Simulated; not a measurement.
## Run report: LuP, single-point calculation

The run: single-point calculation of LuP (slab, 2 atoms in the cell). Method and program: DFT, PBE, dispersion d3bj, plane waves, PAW, no spin polarisation.

Figures and captions count atoms from 1; the log counts them from 0 in places.

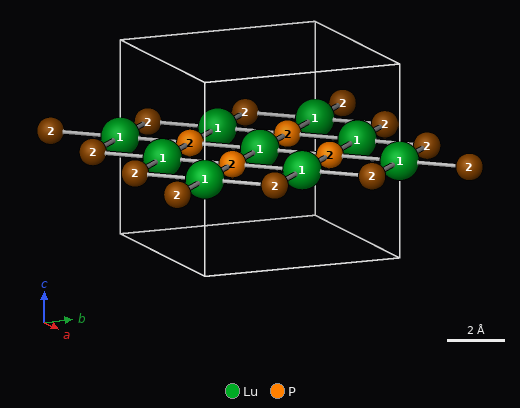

Fig. 1: The input geometry (ball-and-stick view of the 2 × 2 repeat of the cell, with the vacuum cut short, seen slightly off an axis; neighbours outside the cell are drawn fainter; atoms are numbered from 1 in the order of the input). Near neighbours in the crystal (not all of them lie inside the picture): Lu has 4 P at 2.64 Å; P has 4 Lu at 2.64 Å.

**Input**
```yaml
crystal:
  lattice:
    - [3.7387243849, 0.0, 0.0]
    - [0.0, 3.7387243849, 0.0]
    - [0.0, 0.0, 28.0]
  atoms:
    - { symbol: Lu, position: [0.0, 0.0, 0.4999984079] }
    - { symbol: P, position: [0.5, 0.5, 0.5000015921] }
  periodic: [true, true, false]
basis:
  ecutwfc: "200 eV"
kpoints:
  mp_grid: { grid: [4, 4, 1] }
hamiltonian:
  xc: pbe
  dispersion: d3bj
scf:
  occupations: { method: gaussian, width: 0.1 }
  algorithm: direct_min
output:
  forces: true
  eigenvalues: true
  stress: true
```

Run on 2 threads of Arm Neoverse V1, 24 GiB of memory available, shared host.

Command:
```bash
dft run input.yaml --threads 2 --pin off --max-ram 5632MiB --backend cpu --events-out ev --progress --plain --runs-dir out
```

**What the program printed**
```
Warning: the atoms were moved onto the symmetric positions of the space group found under crystal.symmetry.tolerance 1.0e-5 (fractional; no operation is sought that the atoms, as they stand in a round, miss by more than twice it, and no atom is moved by as much as it), and the run uses the moved positions. Before a round's move an operation carried an atom to 8.92e-5 Å from where it should land, the largest such distance. Atom 0 (counting from 0) moved farthest, by 4.46e-5 Å; the longest move in fractions of the cell, of whichever atom, is 0.15 of the tolerance, in 1 round. To run the atoms as typed, lower crystal.symmetry.tolerance until the operations that they miss are no longer found, or set crystal.symmetry.detect: false (a key that needs symmetry detection or time reversal refuses this as the deck is read). The positions used, in the order of the run's atom list: position: [0.0, 0.0, 0.49999999999999994]; position: [0.5, 0.5, 0.5];
Warning: basis.ecutwfc = 200 eV is below the records' recommended 420 eV, and the density's cutoff is lower with it unless basis.ecutrho_ratio is high enough to keep the records' density cutoff: compare with a run at a higher cutoff
Engine: dft, aarch64-unknown-linux-gnu
Pseudopotentials: kind: paw
Pseudopotential: Lu, paw, valence charge 25, recommended cutoff 420 eV (normal), Lu.paw
Pseudopotential: P, paw, valence charge 5, recommended cutoff 420 eV (normal), P.paw
Functional definition: PBE
  parameter kappa = 0.804
  parameter beta = 0.06672455060314922
  exchange = pbe_x(kappa = kappa, mu = beta*pi^2/3)
  correlation = pbe_c(beta = beta)
Crystal: 2 atoms, lattice volume = 391.386 Å³
Basis set: ecut = 200 eV, 2533 PW (Γ), exchange–correlation on 36×36×270 points (8 copies of the dense FFT grid, shifted against one another)
Bands: 19, of which v1, the nominal top of the filled ones, is band 15 counted from 1 (14 counted from 0)
Symmetry: 16 space group operations
Space group: P4/mmm (ITA 123), of the structure as read, at distance tolerance 7.3e-5 Å
k-points: 6 of 16
Non-local potential: Lu, projectors of the file, l = 0: 3, l = 1: 2, l = 2: 2, l = 3: 3
Non-local potential: P, projectors of the file, l = 0: 2, l = 1: 2, l = 2: 2
PAW form: soft (Blöchl's): semilocal exchange-correlation on the pseudo side does not see the compensation charge
PAW one-centre angular grid: Lu, 590 points (default); XC on 64 Gauss nodes
PAW one-centre angular grid: P, 110 points (default); XC on 64 Gauss nodes
Initial density: superposition of atomic densities (neutral atoms: chi_scale 0, normalization atom), corrected by the library's trained network
Initial wavefunctions: pseudopotential atomic-orbital guess
Functional: x = pbe(κ = 0.804, μ = 0.2195149727645171), c = pbe(β = 0.06672455060314922)
SCF iter   1: F=—  HF=-15484.647915 eV  |F-HF|=—  |Δ(HF+E_count)|=         —  Δρ=1.46e-2  dr2=4.46e-1  ethr=1.77e-3  ⟨swp⟩=7.7  Hψ=458  notcnv=0
preconditioner: auto → LDOS  [metal: Δε(μ)=0.000 eV  Ē_g=7.270 eV  σ=0.100 eV  W_gap=0.00  n_scr=34 (ndim 8)  ℏωp=8.8 eV  f_vac=0.822  D(μ)=1.41/eV (n_scr^D=6)  β→1.0]
SCF iter   2: F=—  HF=-15482.727826 eV  |F-HF|=—  |Δ(HF+E_count)|=    1.92e0  Δρ=2.71e-2  dr2=2.18e0  ethr=1.49e-3  ⟨swp⟩=5.5  Hψ=428  notcnv=0  defer=1
SCF iter   3: F=—  HF=-15481.312211 eV  |F-HF|=—  |Δ(HF+E_count)|=    1.42e0  Δρ=5.08e-3  dr2=2.13e-1  ethr=1.49e-3  ⟨swp⟩=5.5  Hψ=356  notcnv=0
iter 4 solved again at ethr=2.51e-6 eV; its pass at ethr=7.09e-4 eV (dr2=7.52e-4 eV) is discarded
SCF iter   4: F=—  HF=-15481.241854 eV  |F-HF|=—  |Δ(HF+E_count)|=   7.04e-2  Δρ=4.66e-4  dr2=8.40e-4  ethr=2.51e-6  ⟨swp⟩=3.8  Hψ=495  notcnv=0
SCF iter   5: F=—  HF=-15481.241383 eV  |F-HF|=—  |Δ(HF+E_count)|=   4.71e-4  Δρ=1.79e-5  dr2=1.17e-6  ethr=2.51e-6  ⟨swp⟩=2.5  Hψ=210  notcnv=0
SCF iter   6: F=—  HF=-15481.241383 eV  |F-HF|=—  |Δ(HF+E_count)|=   3.69e-7  Δρ=2.54e-6  dr2=3.94e-8  ethr=3.89e-9  ⟨swp⟩=4.7  Hψ=291  notcnv=0
iter 7 did not close the SCF: its close was put off until two iterations running show no level that it waits for move by more than its bar (scf_convergence_deferred on its scf_iter line)
SCF iter   7: F=-15481.241383 eV  HF=-15481.241383 eV  |F-HF|=4.08e-9  |Δ(HF+E_count)|=   9.93e-9  Δρ=7.75e-7  dr2=4.73e-9  ethr=1.31e-10  ⟨swp⟩=4.3  Hψ=253  notcnv=0  defer=1
iter 8 did not close the SCF: its close was put off until two iterations running show no level that it waits for move by more than its bar (scf_convergence_deferred on its scf_iter line)
SCF iter   8: F=-15481.241383 eV  HF=-15481.241383 eV  |F-HF|=5.46e-11  |Δ(HF+E_count)|=   1.58e-9  Δρ=1.20e-7  dr2=4.90e-11  ethr=1.58e-11  ⟨swp⟩=3.2  Hψ=219  notcnv=0  defer=1
SCF iter   9: F=-15481.241383 eV  HF=-15481.241383 eV  |F-HF|=3.64e-12  |Δ(HF+E_count)|=  2.55e-11  Δρ=1.67e-8  dr2=8.95e-13  ethr=1.00e-12  ⟨swp⟩=3.0  Hψ=219  notcnv=0
the search or the solves at the SCF's close seem to have found levels that the self-consistency loop had missed (the run counts 2). By its estimate they hold under 1e-12 electrons; where the run keeps them, the occupations were computed again with them
SCF 1 converged in 9 iterations: F = -15481.241383 eV  dr2 = 8.95e-13
  greatest PAW one-centre occupation: 1.023 electrons in one spin orbital (limit 2), on the Lu atom at site 0 (counted from 0), in its partial waves of l = 1
```

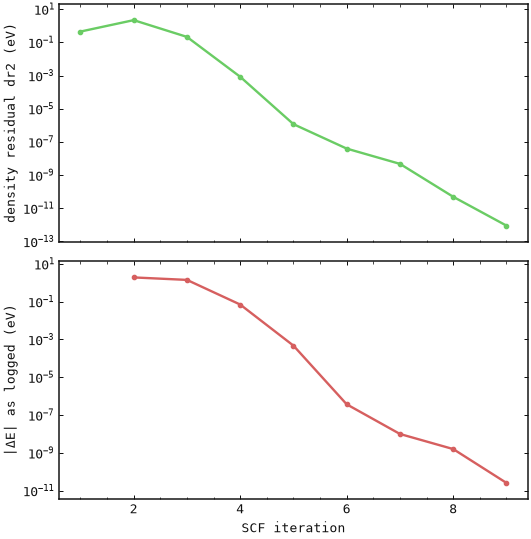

Fig. 2: Convergence of the self-consistent field: density residual dr2 and size of the energy change against the SCF iteration. The residual comes down, with one marked jump up, by a factor of about 5, at step 2.

```
SCF converged after 9 iterations
Stability not checked: this state was not tested for a lower state beside it, because a direct minimisation reached the state, and no test of it is asked (direct_minimisation; see scf.lower_state_search)
Free energy (F): -15481.241383 eV
Harris-Foulkes:  -15481.241383 eV  (|F-HF|=3.64e-12)
Internal energy: -15481.234331 eV  (E = F + TS)
E sigma→0 (E₀):  -15481.237857 eV
Entropy (-TS):   -0.007052 eV (-3.526 meV/atom)
Fermi energy:    -3.376956 eV
--- Per-component energies (eV) ---
  E_band       = -589.245837
  E_kinetic    = 498.940091
  E_local      = -44611.454190  (includes V_loc(G=0)·N_el)
  E_nonlocal   = 730.648094
  E_hartree    = 21511.863072
  E_xc         = -280.614827
  E_vxc        = -320.074164  (∫ρ·V_xc dr)
  E_paw        = -8059.417391  (= ΣΔE_a)
  E_vpaw       = 88.966032  (= ΣTr[D̂ρ^β])
  E_aug_tail   = 0.002027  (compensation charges beyond the density's cutoff)
  E_ewald      = 14729.101170
  E_disp       = -0.302377  (pairwise vdW)
  E_smearing   = -0.007052  (= −TS)
  E_closure    = 0.000000  (closes the sum)
  Σ components = -15481.241383   (vs F -15481.241383, Δ=0.00e0)
--- Forces (eV/Å), atoms counted from 1 ---
  atom   1  Lu     0.00000000     0.00000000     0.00000000
  atom   2  P      0.00000000    -0.00000000     0.00000000
  max |Σ_I F_I| component: 5.85e-27 eV/Å
--- 2D stress c σ (N/m, compression-positive) ---
        0.045084       0.000000       0.000000
        0.000000       0.045084       0.000000
        0.000000       0.000000       0.000000
  P = ½ c Tr σ = 0.0451 N/m
--- Band table (eV; the first three rows and the last of 6) ---
  k-point 0: bands = ["-61.7802", "-32.0290", "-31.4431", "-31.4431", "-15.5293", "-15.5293", "-15.5158", "-15.3844", "-15.3543", "-15.2998", "-15.2998", "-13.7756", "-5.5972", "-3.7257", "-3.3770", "-3.3770", "-2.9966", "-0.7266", "-0.5899"]
  k-point 1: bands = ["-61.7767", "-32.0261", "-31.5059", "-31.4356", "-15.5388", "-15.5061", "-15.4889", "-15.3883", "-15.3845", "-15.2931", "-15.2303", "-13.1221", "-6.3364", "-5.6064", "-4.8844", "-2.5398", "-1.5425", "-0.8302", "-0.1501"]
  k-point 2: bands = ["-61.7856", "-32.0307", "-31.5959", "-31.4357", "-15.5523", "-15.5506", "-15.5254", "-15.3972", "-15.3913", "-15.3234", "-15.2323", "-12.1983", "-8.1865", "-5.7142", "-5.6423", "-1.8092", "-0.6765", "0.1727", "0.9855"]
  k-point 5: bands = ["-61.7758", "-32.0229", "-31.5483", "-31.5483", "-15.5312", "-15.4879", "-15.4879", "-15.4283", "-15.3863", "-15.1756", "-15.1756", "-12.6332", "-5.6832", "-5.6832", "-3.8731", "-2.5296", "-2.5296", "-1.5573", "0.1952"]
```

**Results in brief**

```csv
quantity,value
outcome,converged
electrons treated,30
free energy,−15481.2414 eV
Fermi energy,−3.377 eV
gap on the k-point mesh,none (metallic)
largest force (length of the vector),under 0.001 eV/Å
wall time,2.9 s (CPU time 5.5 s)
peak memory,0.33 GiB
```

Settings chosen away from the usual ones: scf.algorithm set to direct_min; basis.ecutwfc set to 200 eV (from 420); kpoints.mp_grid.grid set to [4, 4, 1] (from [12, 12, 1]). These settings are looser than, or depart from, a standard set-up, so the numbers are not reference values for this system. Notes on the run: the cutoff is below the recommended one; the structure was made exactly symmetric.
